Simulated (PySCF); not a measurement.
**FH7OSi3: density, localisation and related maps**

The calculation's input:

```
{"job": {"kind": "nmr", "xc": "PBE0", "basis": "pcSseg-2"}, "charge": 0, "multiplicity": 1}
Si     0.296257    -0.524878     0.356395
Si    -1.602643     0.707891     0.987953
Si     1.544282     0.372006    -1.409253
O     -0.106197    -2.070750    -0.097261
F      1.243743    -0.586265     1.689172
H     -2.294194     0.029310     2.129487
H     -1.220026     2.091859     1.403375
H     -2.553417     0.793492    -0.163655
H      2.028388     1.733495    -1.024793
H      0.668843     0.499688    -2.614522
H      2.714206    -0.500069    -1.728701
H     -0.680871    -2.573533     0.488813
```

Command:

```sh
OMP_NUM_THREADS=1 python cluster_run.py task.json out
```

Geometry: PBE0-D3(BJ)/def2-SVP.

Theory: PBE0/pcSseg-2, SCF density, gas phase, non-relativistic in PySCF.

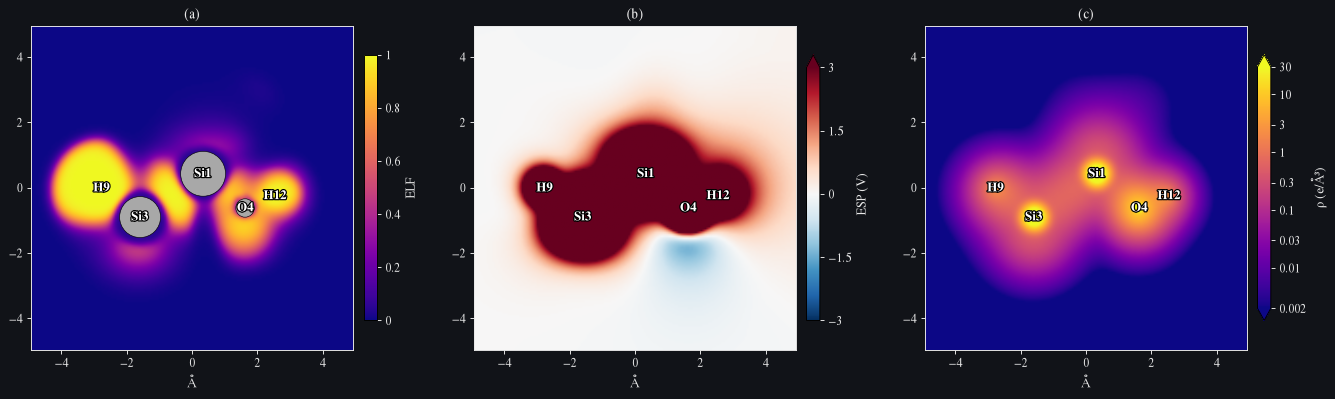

Figure 1. (a) electron localisation function; (b) molecular electrostatic potential; (c) electron density on the plane of atoms Si1, Si3 and H9. Grey discs cover the atomic cores in the ELF map.

**Read the bonding off the picture.**

Atoms in the plane: Si, O and H. Si–O (1.66 Å): ρ is about 1.2 e/Å³ halfway; the ELF peaks at about 0.85 between the atoms: a polar covalent bond. Si–Si (2.34 Å): ρ is about 0.67 e/Å³ halfway; the ELF peaks at about 1 between the atoms, as expected for a covalent bond. O–H (0.96 Å): ρ at the midpoint is about 3.8 e/Å³; the ELF climbs to about 1 towards the hydrogen, as it does in any bond to H (a covalent bond by its length). Si–H (1.50 Å): ρ is about 0.8 e/Å³ halfway; the ELF climbs to about 1 towards the hydrogen. The ELF also peaks beside O4, away from the bonds: lone-pair regions. In this plane, outside the dense part of the molecule, the potential is most negative (−1.4 V) near O4.

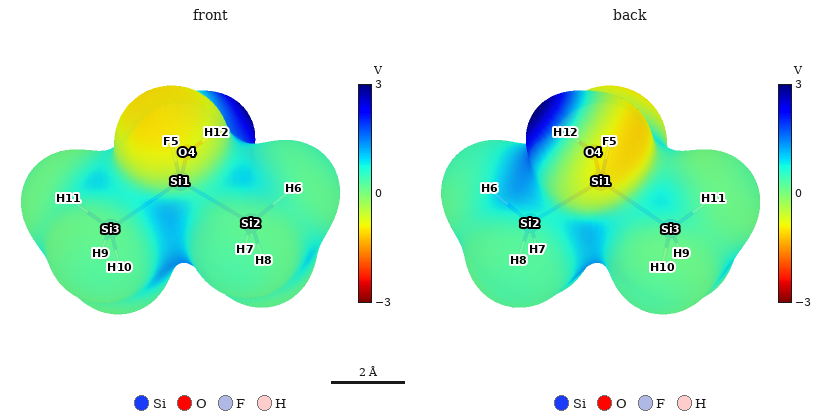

Figure 2. The electrostatic potential painted on the density surface at 0.002 e/bohr³, seen from the front and from behind; the colour scale runs from red (negative) to blue (positive).

**Describe the electrostatic potential map.**

The most negative region (about −1.1 V) lies over O4, the most positive (about +2.9 V) over H12. O4 is a likely acceptor of a hydrogen bond.

**How polar is the molecule by this calculation?**

Its dipole moment is 1.40 D.

Time and hardware: the PBE0/pcSseg-2 NMR shielding run behind this (12 atoms in its input) took 43 s of wall time on one thread of Arm Neoverse V2, with a peak memory of 1.1 GiB. The host was shared, so the time is rough.
